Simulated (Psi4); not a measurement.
# DSD-PBEP86/def2-SVPD (density fitting for correlation) run of [GaH2F2]− (SMILES [F][GaH2-][F])

What is the vertical ionisation energy of [GaH2F2]− at DSD-PBEP86/def2-SVPD (density fitting for correlation)? 

Program for the calculation: Psi4 1.11.

### Step 1. Starting point

[GaH2F2]−: 5 atoms, total charge -1, spin state singlet. As SMILES, `[F][GaH2-][F]`. Geometry: a GFN2-xTB relaxation, a rough one for these elements and not checked as a minimum.

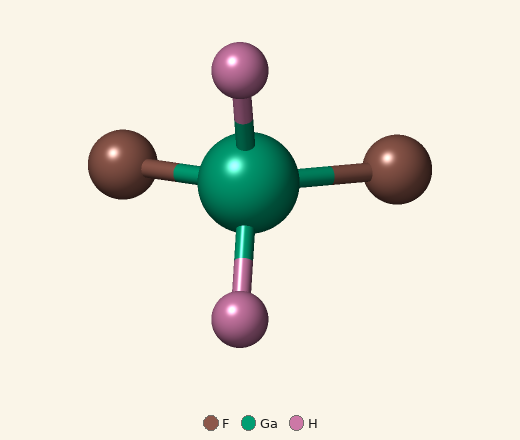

Viewed from a chosen angle; fluorine brown, gallium teal, hydrogen pink.

### Step 2. The energy at DSD-PBEP86/def2-SVPD (density fitting for correlation)

Input file input.json:

```json
{
 "schema_name": "qcschema_input",
 "schema_version": 1,
 "molecule": {
  "schema_name": "qcschema_molecule",
  "schema_version": 2,
  "symbols": ["F", "Ga", "F", "H", "H"],
  "geometry": [-0.51950461, -1.01032318, 3.08594166, 0.13122258, -0.07084583, -0.10777108, -2.05513385, 2.38564695, -0.94820788, -0.39370554, -2.3770298, -1.8512324, 2.83714032, 1.07255186, -0.1787303],
  "molecular_charge": -1,
  "molecular_multiplicity": 1,
  "fix_symmetry": "c1"
 },
 "driver": "energy",
 "model": {
  "method": "dsd-pbep86",
  "basis": "def2-SVPD"
 },
 "keywords": {
  "puream": true,
  "e_convergence": 1e-09,
  "d_convergence": 1e-08,
  "scf_type": "pk",
  "dft_radial_points": 99,
  "dft_spherical_points": 590,
  "num_frozen_docc": 11
 }
}
```

The run is started by

```console
$ psi4 --qcschema input.json -n 1 --memory 1600MB
```

stdout:

```text
Psi4 1.11 release

   => Loading Basis Set <=

    Name: DEF2-SVPD
    Role: ORBITAL
    Keyword: BASIS

         ---------------------------------------------------------
                                   SCF
                              RKS Reference
                        1 Threads,   1525 MiB Core
         ---------------------------------------------------------

  ==> Geometry <==

    Molecular point group: c1
    Full point group: C1

    Geometry (in Bohr), charge = -1, multiplicity = 1:

       Center              X                  Y                   Z               Mass
    ------------   -----------------  -----------------  -----------------  -----------------
         F           -0.176127066083    -1.193282064947     2.800095683905    18.998403162730
         GA           0.474600123917    -0.253804714947    -0.393617056095    68.925573500000
         F           -1.711756306083     2.202688065053    -1.234053856095    18.998403162730
         H           -0.050327996083    -2.559988684947    -2.137078376095     1.007825032230
         H            3.180517863917     0.889592975053    -0.464576276095     1.007825032230

  Running in c1 symmetry.

  Rotational constants: A =      0.50210  B =      0.20119  C =      0.15288 [cm^-1]
  Rotational constants: A =  15052.59298  B =   6031.67314  C =   4583.18469 [MHz]
  Nuclear repulsion =  207.522730062465314

  Charge       = -1
  Multiplicity = 1
  Electrons    = 52
  Nalpha       = 26
  Nbeta        = 26

  ==> Algorithm <==

  SCF Algorithm Type is PK.
  DIIS enabled.
  MOM disabled.
  Fractional occupation disabled.
  Guess Type is SAD.
  Energy threshold   = 1.00e-09
  Density threshold  = 1.00e-08
  Integral threshold = 1.00e-12

  ==> Primary Basis <==

  Basis Set: DEF2-SVPD
    Blend: DEF2-SVPD
    Number of shells: 40
    Number of basis functions: 100
    Number of Cartesian functions: 108
    Spherical Harmonics?: true
    Max angular momentum: 2

  ==> DFT Potential <==

   => LibXC <=

    Version 7.1.2

   => Composite Functional: DSD-PBEP86 <=

    DSD-PBEP86 SCS Double Hybrid XC Functional (not dispersion corrected)

    Deriv               =              1
    GGA                 =           TRUE
    Meta                =          FALSE

    Exchange Hybrid     =           TRUE
    MP2 Hybrid          =           TRUE

   => Exchange Functionals <=

    0.2800     XC_GGA_X_PBE

   => Exact (HF) Exchange <=

    0.7200               HF

   => Correlation Functionals <=

    0.4400     XC_GGA_C_P86

   => MP2 Correlation <=

    MP2 SCS Hybrid      =           TRUE
    MP2 OS Alpha        =       0.510000
    MP2 SS Alpha        =       0.360000

   => LibXC Density Thresholds  <==

    XC_GGA_C_P86:  1.00E-15
    XC_GGA_X_PBE:  1.00E-15

   => Molecular Quadrature <=

    Radial Scheme          =       TREUTLER
    Pruning Scheme         =           NONE
    Nuclear Scheme         =       TREUTLER

    Blocking Scheme        =         OCTREE
    BS radius alpha        =              1
    Pruning alpha          =              1
    Radial Points          =             99
    Spherical Points       =            590
    Total Points           =         282792
    Total Blocks           =           2108
    Max Points             =            256
    Max Functions          =             99
    Weights Tolerance      =       1.00E-15

  ==> Integral Setup <==

  Using in-core PK algorithm.
   Calculation information:
      Number of atoms:                   5
      Number of AO shells:              40
      Number of primitives:             74
      Number of atomic orbitals:       108
      Number of basis functions:       100

      Integral cutoff                 1.00e-12
      Number of threads:                 1

  Performing in-core PK
  Using 25507550 doubles for integral storage.
  We computed 325182 shell quartets total.
  Whereas there are 336610 unique shell quartets.

  ==> DiskJK: Disk-Based J/K Matrices <==

    J tasked:                  Yes
    K tasked:                  Yes
    wK tasked:                  No
    Memory [MiB]:              762
    Schwarz Cutoff:          1E-12

  Cached 50.0% of DFT collocation blocks in 0.336 [GiB].

  Minimum eigenvalue in the overlap matrix is 1.0058350056E-03.
  Reciprocal condition number of the overlap matrix is 1.6060763588E-04.
    Using symmetric orthogonalization.

  ==> Pre-Iterations <==

  SCF Guess: Superposition of Atomic Densities via on-the-fly atomic UHF (no occupation information).

   -------------------------
    Irrep   Nso     Nmo
   -------------------------
     A        100     100
   -------------------------
    Total     100     100
   -------------------------

  ==> Iterations <==

                        Total Energy        Delta E     RMS |[F,P]|

   @RKS iter SAD: -2119.65573117972144   -2.11966e+03   0.00000e+00
   @RKS iter   1: -2122.44638032719877   -2.79065e+00   2.44428e-02 ADIIS/DIIS
   @RKS iter   2: -2110.94753891727350    1.14988e+01   7.64563e-02 ADIIS/DIIS
   @RKS iter   3: -2123.84437241122987   -1.28968e+01   1.05968e-02 ADIIS/DIIS
   @RKS iter   4: -2124.04435186888259   -1.99979e-01   5.24543e-04 ADIIS/DIIS
   @RKS iter   5: -2124.04585649319142   -1.50462e-03   1.41249e-04 ADIIS/DIIS
   @RKS iter   6: -2124.04594061710759   -8.41239e-05   8.09147e-05 DIIS
   @RKS iter   7: -2124.04596388149730   -2.32644e-05   2.08384e-05 DIIS
   @RKS iter   8: -2124.04596626756756   -2.38607e-06   3.21446e-06 DIIS
   @RKS iter   9: -2124.04596641211583   -1.44548e-07   4.40007e-07 DIIS
   @RKS iter  10: -2124.04596641381431   -1.69848e-09   8.08954e-08 DIIS
   @RKS iter  11: -2124.04596641384023   -2.59206e-11   4.29260e-08 DIIS
   @RKS iter  12: -2124.04596641384433   -4.09273e-12   7.19589e-09 DIIS
  Energy and wave function converged.

  ==> Post-Iterations <==

   Electrons on quadrature grid:
      Ntotal   =   52.0000008824 ; deviation = 8.824e-07

    Orbital Energies [Eh]
    ---------------------

    Doubly Occupied:

       1A   -376.376317     2A    -47.144427     3A    -41.625895
       4A    -41.625783     5A    -41.625524     6A    -25.465259
       7A    -25.464991     8A     -5.866632     9A     -4.027111
      10A     -4.026831    11A     -4.025323    12A     -1.146922
      13A     -1.142884    14A     -0.857548    15A     -0.857334
      16A     -0.852956    17A     -0.852876    18A     -0.852167
      19A     -0.407357    20A     -0.337426    21A     -0.329180
      22A     -0.327696    23A     -0.310673    24A     -0.301557
      25A     -0.244485    26A     -0.175144

    Virtual:

      27A      0.180930    28A      0.244949    29A      0.248505
      30A      0.268898    31A      0.272296    32A      0.281308
      33A      0.285529    34A      0.299085    35A      0.334511
      36A      0.390542    37A      0.419547    38A      0.421978
      39A      0.428345    40A      0.466664    41A      0.476756
      42A      0.478074    43A      0.487978    44A      0.509206
      45A      0.525717    46A      0.563562    47A      0.566065
      48A      0.588333    49A      0.599085    50A      0.642914
      51A      0.718519    52A      0.725586    53A      0.736878
      54A      0.765264    55A      0.852955    56A      0.885906
      57A      0.910050    58A      0.924940    59A      0.940359
      60A      0.945111    61A      0.970941    62A      1.005065
      63A      1.050042    64A      1.130925    65A      1.134732
      66A      1.170230    67A      1.170292    68A      1.205331
      69A      1.208449    70A      1.366400    71A      1.394931
      72A      1.814002    73A      1.832636    74A      1.848414
      75A      1.989901    76A      2.049298    77A      2.128326
      78A      2.179142    79A      2.217466    80A      2.233588
      81A      2.280113    82A      2.287610    83A      2.300578
      84A      2.318284    85A      2.466372    86A      2.701565
      87A      2.725379    88A      2.914136    89A      2.980992
      90A      3.005699    91A      3.821723    92A      3.823603
      93A      3.829398    94A      3.838056    95A      3.846517
      96A      3.858848    97A      3.880871    98A      3.922439
      99A      3.951654   100A      4.036808

    Final Occupation by Irrep:
              A
    DOCC [    26 ]
    NA   [    26 ]
    NB   [    26 ]

  @RKS Final Energy: -2124.04596641384433

   => Energetics <=

    Nuclear Repulsion Energy =            207.5227300624653139
    One-Electron Energy =               -3391.2145553722025397
    Two-Electron Energy =                1087.1763081081089695
    DFT Exchange-Correlation Energy =     -27.5304492122157640
    Empirical Dispersion Energy =           0.0000000000000000
    VV10 Nonlocal Energy =                  0.0000000000000000
    Total Energy =                      -2124.0459664138443259

Computation Completed

Properties will be evaluated at   0.000000,   0.000000,   0.000000 [a0]

Properties computed using the SCF density matrix

 Multipole Moments:

 ------------------------------------------------------------------------------------
     Multipole            Electronic (a.u.)      Nuclear  (a.u.)        Total (a.u.)
 ------------------------------------------------------------------------------------

 L = 1.  Multiply by 2.5417464519 to convert [e a0] to [Debye]
 Dipole X            :         -0.5886659            0.8518434            0.2631774
 Dipole Y            :          0.3110885           -0.4536879           -0.1425994
 Dipole Z            :          0.4940928           -0.7094069           -0.2153141
 Magnitude           :                                                    0.3687236

 ------------------------------------------------------------------------------------

	total time  =         13 seconds =       0.22 minutes

   => Loading Basis Set <=

    Name: (DEF2-SVPD AUX)
    Role: RIFIT
    Keyword: DF_BASIS_MP2

	 --------------------------------------------------------
	                          DF-MP2
	      2nd-Order Density-Fitted Moller-Plesset Theory
	              RMP2 Wavefunction,   1 Threads

	 --------------------------------------------------------

   => Auxiliary Basis Set <=

  Basis Set: (DEF2-SVPD AUX)
    Blend: DEF2-SVPD-RI
    Number of shells: 95
    Number of basis functions: 317
    Number of Cartesian functions: 384
    Spherical Harmonics?: true
    Max angular momentum: 4

	 --------------------------------------------------------
	                 NBF =   100, NAUX =   317
	 --------------------------------------------------------
	   CLASS    FOCC     OCC    AOCC    AVIR     VIR    FVIR
	   PAIRS      11      26      15      74      74       0
	 --------------------------------------------------------

	-----------------------------------------------------------
	 ==================> DF-MP2 Energies <====================
	-----------------------------------------------------------
	 Reference Energy          =   -2124.0459664138443259 [Eh]
	 Singles Energy            =      -0.0000000000000000 [Eh]
	 Same-Spin Energy          =      -0.2059140719078943 [Eh]
	 Opposite-Spin Energy      =      -0.5125940234357770 [Eh]
	 Correlation Energy        =      -0.7185080953436713 [Eh]
	 Total Energy              =   -2124.7644745091879486 [Eh]
	-----------------------------------------------------------
	 ================> DF-SCS-MP2 Energies <==================
	-----------------------------------------------------------
	 SCS Same-Spin Scale       =       0.3600000000000000 [-]
	 SCS Opposite-Spin Scale   =       0.5100000000000000 [-]
	 SCS Same-Spin Energy      =      -0.0741290658868420 [Eh]
	 SCS Opposite-Spin Energy  =      -0.2614229519522462 [Eh]
	 SCS Correlation Energy    =      -0.6837508520922304 [Eh]
	 SCS Total Energy          =   -2124.7297172659364151 [Eh]
	-----------------------------------------------------------

    DSD-PBEP86 Energy Summary
    -------------------------
    DFT Reference Energy                  = -2124.0459664138443259
    Scaled MP2 Correlation                =    -0.3355520178390882
    @Final double-hybrid DFT total energy = -2124.3815184316836167

	total time  =          1 seconds =       0.02 minutes

    Psi4 run time: 0:00:13.20
```

The result, in JSON:

```text
{
 "driver": "energy",
 "model": {
  "method": "dsd-pbep86",
  "basis": "def2-SVPD"
 },
 "success": true,
 "return_result": -2124.3815184316836,
 "properties": {
  "calcinfo_nbasis": 100,
  "calcinfo_nmo": 100,
  "calcinfo_nalpha": 26,
  "calcinfo_nbeta": 26,
  "calcinfo_natom": 5,
  "nuclear_repulsion_energy": 207.5227300624653,
  "return_energy": -2124.3815184316836,
  "scf_one_electron_energy": -3391.2145553722025,
  "scf_two_electron_energy": 1087.176308108109,
  "scf_xc_energy": -27.530449212215764,
  "scf_dipole_moment": [0.2631774279157899, -0.14259937555904267, -0.21531410346223256],
  "scf_total_energy": -2124.0459664138443,
  "scf_iterations": 12
 }
}
```

Wall time 14 s (1 thread of Intel Xeon Platinum 8375C at 2.90GHz (Ice Lake), shared host); peak memory 0.77 GiB.

[end of part 1 of 2]
